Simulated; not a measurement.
# InBH2Cl2O: geometry relaxation (part 2 of 2)

The same run, continued: InBH2Cl2O; UKS PBE-D4/def2-SVP. It belongs to a series of runs on one base structure; here: end point B relaxed.

Geometry of the input (Å):
```
O  -0.6155  -1.2762  -1.3185
In -0.7991  0.0396  -0.2692
B  0.4573  1.1327  1.0702
Cl 0.4064  -0.3570  2.1411
Cl 1.8504  1.2363  -0.1739
H  0.2031  -1.5635  -1.0040
H  -1.4184  -1.1937  -1.8918
```

Trajectory as extended XYZ, continued
```
7
Properties=species:S:1:pos:R:3:forces:R:3 step=10 energy=-32953.64503 accepted=F
O    -0.6973   -1.2677   -1.3635    0.0814  -0.1891  -0.1230
In   -1.6365    0.8171   -0.2225    0.2382  -0.1021   0.0444
B     0.6147    0.6167    0.8272   -0.1362   0.1810   0.3215
Cl    0.7879   -0.1530    2.4556    0.0109   0.0442  -0.2585
Cl    2.0924    1.4507    0.2508    0.0054  -0.0879  -0.0219
H     0.1781   -1.7133   -1.3775   -0.3588   0.1987   0.0075
H    -1.2550   -1.7323   -2.0163    0.1591  -0.0448   0.0301
7
Properties=species:S:1:pos:R:3:forces:R:3 step=11 energy=-32953.67525
O    -0.7265   -1.2751   -1.3852    0.1418  -0.2043  -0.1018
In   -1.6146    0.8206   -0.2158   -0.0354   0.0157  -0.0079
B     0.5945    0.6956    0.8841    0.0237  -0.0543   0.0670
Cl    0.8068   -0.1775    2.4401   -0.0030   0.0374  -0.0587
Cl    2.0966    1.4245    0.2373    0.0087  -0.0020  -0.0042
H     0.1611   -1.6905   -1.3546   -0.2484   0.1278  -0.0056
H    -1.2337   -1.7795   -2.0520    0.1126   0.0797   0.1113
7
Properties=species:S:1:pos:R:3:forces:R:3 step=12 energy=-32953.67797
O    -0.7410   -1.2949   -1.3543    0.1171  -0.1692  -0.0986
In   -1.6334    0.8205   -0.1985    0.0057  -0.0092  -0.0161
B     0.5915    0.6807    0.8778   -0.0765  -0.0416   0.0632
Cl    0.8070   -0.1628    2.4473    0.0184   0.0239  -0.0379
Cl    2.0878    1.3893    0.2029    0.0614   0.0078  -0.0180
H     0.1663   -1.6646   -1.3294   -0.2365   0.1157  -0.0191
H    -1.1941   -1.7499   -2.0919    0.1103   0.0726   0.1264
7
Properties=species:S:1:pos:R:3:forces:R:3 step=13 energy=-32953.67932
O    -0.7603   -1.3205   -1.3099    0.1904  -0.4137  -0.4913
In   -1.6569    0.8156   -0.1860    0.0246  -0.0087  -0.0099
B     0.5796    0.6640    0.8774   -0.1060  -0.0359   0.0609
Cl    0.8052   -0.1391    2.4651    0.0236   0.0277  -0.0357
Cl    2.0791    1.3185    0.1533    0.0635  -0.0009  -0.0214
H     0.1858   -1.5920   -1.3254   -0.3848   0.1739   0.0373
H    -1.1484   -1.7283   -2.1207    0.1888   0.2576   0.4601
7
Properties=species:S:1:pos:R:3:forces:R:3 step=14 energy=-32953.69561
O    -0.7954   -1.4301   -1.2838    0.0632   0.0123   0.0777
In   -1.6811    0.7471   -0.1616    0.0444  -0.0203  -0.0137
B     0.5707    0.6430    0.8851   -0.0125  -0.0250   0.0370
Cl    0.8253   -0.0386    2.5208   -0.0099   0.0119  -0.0005
Cl    2.0740    1.2286    0.0966   -0.0218  -0.0175  -0.0378
H     0.1742   -1.5495   -1.3015   -0.0423   0.0522   0.0027
H    -1.0835   -1.5824   -2.2017   -0.0211  -0.0135  -0.0654
7
Properties=species:S:1:pos:R:3:forces:R:3 step=15 energy=-32953.69980
O    -0.7856   -1.4331   -1.2809   -0.0362   0.0206   0.0450
In   -1.6678    0.7482   -0.1742    0.0273  -0.0188  -0.0053
B     0.5698    0.6290    0.8986   -0.0488  -0.0121   0.0071
Cl    0.8220   -0.0233    2.5435    0.0091   0.0090   0.0140
Cl    2.0678    1.2080    0.0948    0.0003  -0.0262  -0.0290
H     0.1851   -1.4949   -1.3454    0.0762   0.0324   0.0116
H    -1.1070   -1.6157   -2.1826   -0.0279  -0.0048  -0.0434
7
Properties=species:S:1:pos:R:3:forces:R:3 step=16 energy=-32953.70578
O    -0.7394   -1.4184   -1.2650    0.8017   0.0520  -0.2961
In   -1.6787    0.7411   -0.1922   -0.0156  -0.0075   0.0189
B     0.5251    0.5886    0.9369    0.0825  -0.0174   0.0975
Cl    0.8360    0.0372    2.6127   -0.0185   0.0678  -0.1447
Cl    2.0158    1.0448    0.0187   -0.1005  -0.0904   0.0230
H     0.2423   -1.3221   -1.4172   -0.9276  -0.0871   0.0901
H    -1.1169   -1.6530   -2.1400    0.1780   0.0825   0.2112
7
Properties=species:S:1:pos:R:3:forces:R:3 step=17 energy=-32953.74065
O    -0.6891   -1.3967   -1.2524    0.0783   0.0296  -0.0224
In   -1.7114    0.7202   -0.1752   -0.0431   0.0039   0.0229
B     0.4888    0.5646    0.9496    0.0945  -0.0194   0.0952
Cl    0.8438    0.0921    2.6374   -0.0089   0.0688  -0.1474
Cl    1.9636    0.8801   -0.0614   -0.1143  -0.1033   0.0317
H     0.2571   -1.2076   -1.4240   -0.0747  -0.0052   0.0037
H    -1.0685   -1.6345   -2.1200    0.0683   0.0255   0.0163
7
Properties=species:S:1:pos:R:3:forces:R:3 step=18 energy=-32953.77037
O    -0.6562   -1.3516   -1.2542   -0.0024   0.0018  -0.0198
In   -1.7614    0.7122   -0.1368   -0.0130  -0.0198   0.0007
B     0.4507    0.5547    0.9686    0.0668  -0.0216  -0.0607
Cl    0.8705    0.1478    2.6478    0.0268   0.0454  -0.0202
Cl    1.8887    0.7188   -0.1426   -0.1146  -0.0907   0.0589
H     0.2948   -1.1667   -1.3965    0.0158   0.0725   0.0416
H    -1.0028   -1.5969   -2.1324    0.0206   0.0123  -0.0005
7
Properties=species:S:1:pos:R:3:forces:R:3 step=19 energy=-32953.80054
O    -0.6417   -1.3307   -1.2501    0.2770   0.0658  -0.2473
In   -1.8055    0.6816   -0.1154   -0.0052  -0.0568  -0.0062
B     0.4201    0.4856    0.9652    0.1068   0.0194   0.1366
Cl    0.9073    0.2426    2.6650   -0.0097   0.0543  -0.2084
Cl    1.8244    0.5453   -0.2117   -0.0822  -0.0837   0.0887
H     0.3044   -1.0521   -1.3392   -0.3256  -0.0401   0.0976
H    -0.9248   -1.5540   -2.1599    0.0388   0.0412   0.1391
7
Properties=species:S:1:pos:R:3:forces:R:3 step=20 energy=-32953.80773
O    -0.6570   -1.3366   -1.2826    0.5126   0.2123  -0.4428
In   -1.8335    0.6032   -0.0809   -0.1391   0.0207  -0.0080
B     0.4160    0.5032    0.9918   -0.0052  -0.1446  -0.2153
Cl    0.9528    0.3444    2.6634    0.0690   0.0663   0.1515
Cl    1.7805    0.3595   -0.2344    0.0425   0.0302   0.0632
H     0.2661   -0.9493   -1.2677   -0.5111  -0.2977   0.0063
H    -0.8406   -1.5062   -2.2358    0.0313   0.1128   0.4451
7
Properties=species:S:1:pos:R:3:forces:R:3 step=21 energy=-32953.82316
O    -0.6607   -1.3164   -1.3204    0.2323   0.1491  -0.4094
In   -1.8904    0.5312   -0.0456    0.1330  -0.1138   0.0398
B     0.4106    0.3656    0.9869    0.1978   0.2012   0.4071
Cl    0.9831    0.5354    2.6864   -0.1657  -0.0543  -0.4665
Cl    1.8029    0.2669   -0.2156   -0.0902  -0.0457   0.0984
H     0.2742   -0.9762   -1.2524   -0.3695  -0.1613  -0.0250
H    -0.8356   -1.3884   -2.2854    0.0623   0.0248   0.3555
7
Properties=species:S:1:pos:R:3:forces:R:3 step=22 energy=-32953.84325
O    -0.6923   -1.3290   -1.3697    0.3129   0.0924  -0.1243
In   -1.8618    0.4843   -0.0085   -0.0452  -0.0290   0.0015
B     0.4222    0.3933    1.0158    0.0077   0.0249  -0.0409
Cl    0.9880    0.5938    2.6804    0.0003   0.0264   0.0830
Cl    1.7945    0.2618   -0.1914    0.0188  -0.0677  -0.0281
H     0.2588   -1.0721   -1.2322   -0.3312  -0.0618  -0.1004
H    -0.8252   -1.3139   -2.3404    0.0368   0.0148   0.2093
7
Properties=species:S:1:pos:R:3:forces:R:3 step=23 energy=-32953.85804
O    -0.6772   -1.2881   -1.4184   -0.0179  -0.0115  -0.1446
In   -1.8631    0.3906    0.0676   -0.0688  -0.0129   0.0060
B     0.4397    0.3776    1.0523   -0.0142  -0.0007  -0.0832
Cl    0.9698    0.7604    2.6987    0.0320   0.0129   0.0338
Cl    1.8225    0.1089   -0.1148    0.0387  -0.0256   0.0197
H     0.2729   -1.0323   -1.3572    0.0401   0.0229   0.0746
H    -0.8804   -1.2988   -2.3742   -0.0099   0.0148   0.0937
7
Properties=species:S:1:pos:R:3:forces:R:3 step=24 energy=-32953.86291
O    -0.6791   -1.2636   -1.4512   -0.1737  -0.0130  -0.2863
In   -1.8971    0.2920    0.1336    0.0057  -0.0244   0.0092
B     0.4516    0.3519    1.0471    0.1012   0.0793   0.1123
Cl    0.9587    0.8986    2.6747   -0.0161  -0.1055  -0.2965
Cl    1.8541   -0.0279   -0.0768   -0.0847   0.0347   0.1570
H     0.2703   -1.0191   -1.3634    0.1392   0.0343   0.0834
H    -0.8743   -1.2136   -2.4101    0.0285  -0.0055   0.2209
7
Properties=species:S:1:pos:R:3:forces:R:3 step=25 energy=-32953.87204
O    -0.6859   -1.2707   -1.4804    0.0176  -0.0016   0.1972
In   -1.9258    0.1986    0.1836   -0.0477  -0.0073  -0.0220
B     0.4452    0.3703    1.0156    0.0474  -0.0403  -0.0016
Cl    0.9705    0.9659    2.6007   -0.0085   0.0449   0.0602
Cl    1.8489   -0.1246   -0.0461    0.0010  -0.0078  -0.0388
H     0.2555   -1.0302   -1.2935   -0.0153  -0.0273  -0.0523
H    -0.8241   -1.0911   -2.4259    0.0056   0.0394  -0.1427
7
Properties=species:S:1:pos:R:3:forces:R:3 step=26 energy=-32953.87325
O    -0.6913   -1.2622   -1.4846    0.0275   0.0273  -0.1029
In   -1.9332    0.1663    0.1954    0.0421   0.0017   0.0232
B     0.4588    0.3475    1.0247   -0.1823  -0.0012  -0.0229
Cl    0.9614    1.0179    2.5875    0.0625   0.0147   0.0263
Cl    1.8517   -0.1556   -0.0381    0.0802  -0.0083  -0.0065
H     0.2577   -1.0510   -1.3030   -0.0089  -0.0118   0.0379
H    -0.8208   -1.0447   -2.4279   -0.0211  -0.0224   0.0448
7
Properties=species:S:1:pos:R:3:forces:R:3 step=27 energy=-32953.87477
O    -0.6944   -1.2524   -1.5046    0.0502   0.0341  -0.0413
In   -1.9413    0.1352    0.2188    0.0126  -0.0130  -0.0030
B     0.4470    0.3281    1.0362   -0.0107   0.0365   0.0202
Cl    0.9777    1.0655    2.5638   -0.0085  -0.0159  -0.0178
Cl    1.8437   -0.1878   -0.0242    0.0145  -0.0130  -0.0026
H     0.2538   -1.0599   -1.2911   -0.0719  -0.0148  -0.0310
H    -0.8023   -1.0104   -2.4450    0.0138  -0.0139   0.0754
7
Properties=species:S:1:pos:R:3:forces:R:3 step=28 energy=-32953.87447 accepted=F
O    -0.6948   -1.2488   -1.5078    0.0019  -0.0121   0.0157
In   -1.9419    0.1206    0.2254   -0.0075   0.0100  -0.0021
B     0.4475    0.3601    1.0245    0.0599  -0.0102   0.0657
Cl    0.9781    1.0632    2.5724   -0.0289  -0.0252  -0.0914
Cl    1.8465   -0.2032   -0.0141   -0.0258   0.0188   0.0226
H     0.2551   -1.0677   -1.3006   -0.0011   0.0123  -0.0029
H    -0.8062   -1.0059   -2.4458    0.0016   0.0065  -0.0075
7
Properties=species:S:1:pos:R:3:forces:R:3 step=29 energy=-32953.87523
O    -0.6918   -1.2491   -1.5058    0.0023   0.0080  -0.0130
In   -1.9409    0.1255    0.2264    0.0039  -0.0099  -0.0087
B     0.4468    0.3353    1.0324    0.0012   0.0078  -0.0011
Cl    0.9740    1.0726    2.5596    0.0027  -0.0005   0.0023
Cl    1.8452   -0.2027   -0.0163    0.0057  -0.0010   0.0056
H     0.2572   -1.0601   -1.2991   -0.0204  -0.0014  -0.0049
H    -0.8062   -1.0033   -2.4432    0.0046  -0.0029   0.0198
7
Properties=species:S:1:pos:R:3:forces:R:3 step=30 energy=-32953.87533
O    -0.6935   -1.2485   -1.5080   -0.0035  -0.0001  -0.0030
In   -1.9419    0.1163    0.2269    0.0049  -0.0004   0.0022
B     0.4486    0.3380    1.0305    0.0094   0.0010   0.0007
Cl    0.9739    1.0787    2.5573   -0.0037  -0.0004  -0.0027
Cl    1.8503   -0.2103   -0.0095   -0.0139  -0.0002   0.0006
H     0.2544   -1.0588   -1.2997    0.0056  -0.0006   0.0014
H    -0.8076   -0.9972   -2.4437    0.0012   0.0008   0.0007
```

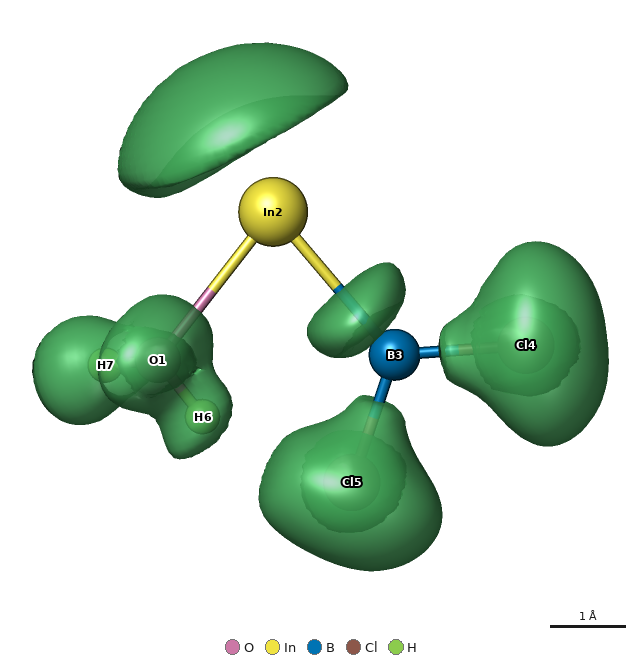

Fig. 1: Isosurface of the electron localisation function at 0.75 (green), seen face on. Only the valence region is drawn (cores and ρ < 0.01 e/Å³ removed). Values along some short contacts: B–Cl (1.78 Å): the ELF peaks at about 0.90 between the atoms, which marks a polar covalent bond. In–B (2.53 Å): the ELF peaks at about 1 in the valence shell of B, 0.8 Å from its nucleus, and drops to about 0.20 between the two atoms.

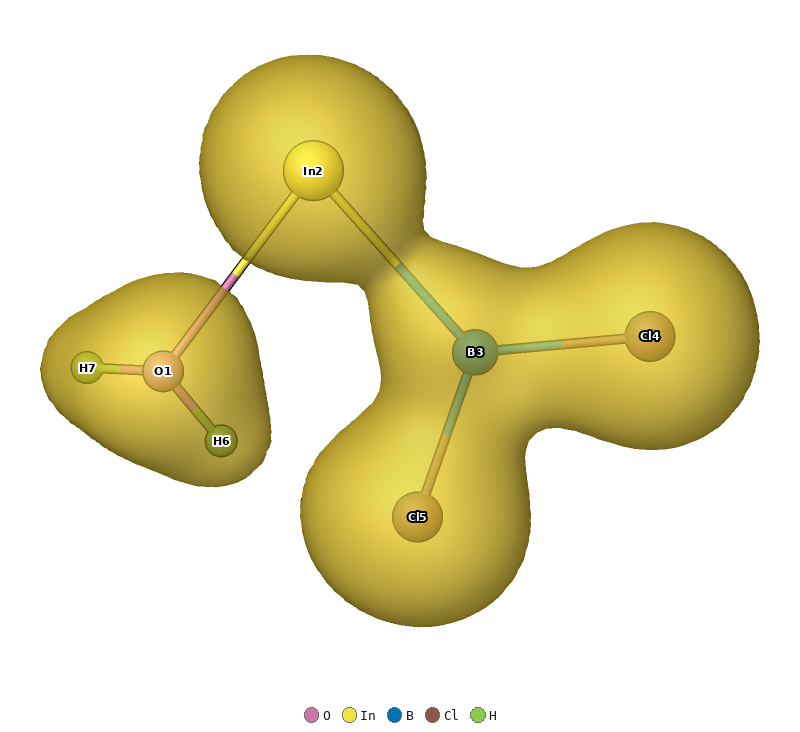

Fig. 2: Isosurface of the electron density at 0.3 e/Å³ (yellow), seen at a tilt. At this value the surface falls into two separate pieces. It is pinched off along the In–O (2.54 Å) contacts. On the grid the lowest density along these lines, outside the cores, is 0.92 e/Å³ (B–Cl, 1.78 Å), 0.39 e/Å³ (In–B, 2.53 Å), 0.23 e/Å³ (In–O, 2.54 Å) and 2.3 e/Å³ (O–H, 0.98 Å).

Key numbers

```json
{"quantity": "outcome", "value": "converged"}
{"quantity": "total energy", "value": "−32953.8754 eV"}
{"quantity": "mean-field energy", "value": "−32953.6329 eV"}
{"quantity": "largest force (length of the vector) at the end", "value": "0.014 eV/Å"}
{"quantity": "wall time", "value": "2.5 min (CPU time 4.9 min)"}
{"quantity": "peak memory", "value": "0.25 GiB"}
```

Hardware: 2 threads of Arm Neoverse V1. The host was shared, and the program was a development build.
